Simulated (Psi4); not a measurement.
# C2 (SMILES [C]#[C]): CCSD(T)/aug-cc-pVTZ-DK (sfX2C, cachelevel 0)

We compute a single-point energy of C2. 

Program for the calculation: Psi4 1.11.

### 1 The structure to begin with

C2: 2 atoms, total charge 0, spin state singlet. As SMILES, `[C]#[C]`. Geometry: relaxed at GFN2-xTB.

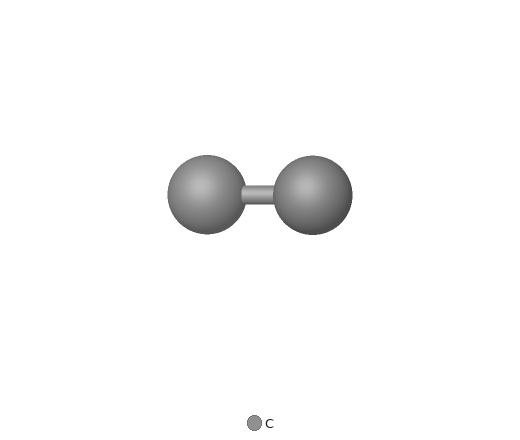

Viewed from a chosen angle; carbon grey.

### 2 A single-point energy at CCSD(T)/aug-cc-pVTZ-DK (sfX2C, cachelevel 0)

input.dat

```
memory 1.6 GB

molecule {
  0 1
  C      0.00000000     0.00000000     0.00000000
  C      0.00000000     0.00000000     2.19351850
  units au
  symmetry c1
}

set globals {
  reference           rhf
  scf_type            pk
  cachelevel          0
  basis_guess         true
  s_orthogonalization symmetric
  relativistic        x2c
}

e = energy("ccsd(t)/aug-cc-pVTZ-DK")
```

On the command line:

```
$ psi4 -n 1 input.dat output.dat
```

output.dat:

```text
Psi4 1.11 release

Relativistic analytic gradients are not implemented yet, re-routing to finite differences.

  //>>>>>>>>>>>>>>>>>>>>>>>>>>>>>>>>>>>//
  //       Guess SCF, 3-21G Basis      //
  //<<<<<<<<<<<<<<<<<<<<<<<<<<<<<<<<<<<//

   => Loading Basis Set <=

    Name: 3-21G
    Role: ORBITAL
    Keyword: BASIS

         ---------------------------------------------------------
                           SCF Castup computation
         ---------------------------------------------------------
                                   SCF
                              RHF Reference
                        1 Threads,   1525 MiB Core
         ---------------------------------------------------------

  ==> Geometry <==

    Molecular point group: c1
    Full point group: D_inf_h

    Geometry (in Bohr), charge = 0, multiplicity = 1:

       Center              X                  Y                   Z               Mass
    ------------   -----------------  -----------------  -----------------  -----------------
         C            0.000000000000     0.000000000000    -1.096759250000    12.000000000000
         C            0.000000000000     0.000000000000     1.096759250000    12.000000000000

  Running in c1 symmetry.

  Rotational constants: A = ************  B =      2.08526  C =      2.08526 [cm^-1]
  Rotational constants: A = ************  B =  62514.54582  C =  62514.54582 [MHz]
  Nuclear repulsion =   16.411988319223202

  Charge       = 0
  Multiplicity = 1
  Electrons    = 12
  Nalpha       = 6
  Nbeta        = 6

  ==> Algorithm <==

  SCF Algorithm Type is PK.
  DIIS enabled.
  MOM disabled.
  Fractional occupation disabled.
  Guess Type is SAD.
  Energy threshold   = 1.00e-08
  Density threshold  = 1.00e-08
  Integral threshold = 1.00e-12

  ==> Primary Basis <==

[... 55 lines left out ...]
    WARNING: The X2C and Dirac Hamiltonians have substatially different eigenvalues!
[... 23 lines left out ...]
   @RHF iter   1:   -74.95141910049260   -7.08516e-01   6.15464e-03 ADIIS/DIIS
[... 2 lines left out ...]
   @RHF iter   4:   -74.96437590402050   -1.74722e-04   9.63220e-05 DIIS
[... 2 lines left out ...]
   @RHF iter   7:   -74.96437868037242   -3.45040e-11   5.64326e-08 DIIS
[... 20 lines left out ...]
    Final Occupation by Irrep:
[... 10 lines left out ...]
    One-Electron Energy =                -132.4717237909380856
[... 115 lines left out ...]
    WARNING: The X2C and Dirac Hamiltonians have substatially different eigenvalues!
[... 23 lines left out ...]
   @RHF iter   1:   -75.41811462085762   -7.11056e-02   6.68255e-04 ADIIS/DIIS
[... 2 lines left out ...]
   @RHF iter   4:   -75.42054983217108   -2.79461e-05   1.28968e-05 DIIS
[... 2 lines left out ...]
   @RHF iter   7:   -75.42055126525686   -1.65429e-10   1.88284e-08 DIIS
[... 21 lines left out ...]
    Final Occupation by Irrep:
[... 10 lines left out ...]
    One-Electron Energy =                -133.2100995286018872
[... 16 lines left out ...]
 Dipole X            :          0.0000000            0.0000000            0.0000000
[... 28 lines left out ...]
 OEINTS: Overlap, kinetic, potential, dipole, and quadrupole integrals
[... 73 lines left out ...]
	SCF energy                   =    -75.42055126526006
[... 2 lines left out ...]
	Reference energy             =    -75.42055126526033
[... 49 lines left out ...]
    Iterations converged.
[... 13 lines left out ...]
    Largest TIjAb Amplitudes:
      3   3   0   0        -0.3119305228
      3   4   0   8        -0.0692440173
      3   5   0   9         0.0692440173
      4   3   8   0        -0.0692440173
      5   3   9   0         0.0692440173
      4   4   0   0        -0.0631366462
      5   5   0   0        -0.0631366462
      3   3   0   2         0.0626446655
      3   3   2   0         0.0626446655
      4   4   8   8        -0.0608082487

    SCF energy       (wfn)                    =  -75.420551265260059
    Reference energy (file100)                =  -75.420551265260329

    Opposite-spin MP2 correlation energy      =   -0.292222823951287
    Same-spin MP2 correlation energy          =   -0.089633388545674
    Singles MP2 correlation energy            =   -0.000000000000000
    MP2 correlation energy                    =   -0.381856212496961
      * MP2 total energy                      =  -75.802407477757285

    Opposite-spin CCSD correlation energy     =   -0.321598019674545
    Same-spin CCSD correlation energy         =   -0.056247496118274
    Singles CCSD correlation energy           =    0.000000000000000
    CCSD correlation energy                   =   -0.377845515792770
      * CCSD total energy                     =  -75.798396781053100

            **************************
            *                        *
            *        CCTRIPLES       *
            *                        *
            **************************

    Wave function   =    CCSD_T
    Reference wfn   =      RHF

    Nuclear Rep. energy (wfn)                =   16.411988319223202
    SCF energy          (wfn)                =  -75.420551265260059
    Reference energy    (file100)            =  -75.420551265260329
    CCSD energy         (file100)            =   -0.377845515792770
    Total CCSD energy   (file100)            =  -75.798396781053100

    Number of ijk index combinations:               56
    Approx. words needed per explicit thread:         2544224
    Number of threads for explicit ijk threading:    1

    MKL num_threads set to 1 for explicit threading.

    (T) energy                                =   -0.034072908557420
      * CCSD(T) total energy                  =  -75.832469689610519

    Psi4 run time: 0:00:47.24
```

Run time: 50 s. Hardware: 1 thread of AMD EPYC 7R43 (Zen 3), shared host; peak memory 1 GiB.

### 3 Results

Level: CCSD(T)/aug-cc-pVTZ-DK (sfX2C, cachelevel 0).

```
                             quantity         value
                         total energy  -75.83247 Eh
  HOMO energy (Hartree–Fock orbitals)     -13.01 eV
  LUMO energy (Hartree–Fock orbitals)      -3.12 eV
HOMO–LUMO gap (Hartree–Fock orbitals)       9.90 eV
                   correlation energy    -411.9 mEh
                       (T) correction    -34.07 mEh
                        T1 diagnostic         0.030
```

What this shows: The T1 diagnostic of 0.030 is above the customary mark of 0.02, so a single reference may not serve. The triples make up 8.3 % of the correlation energy.
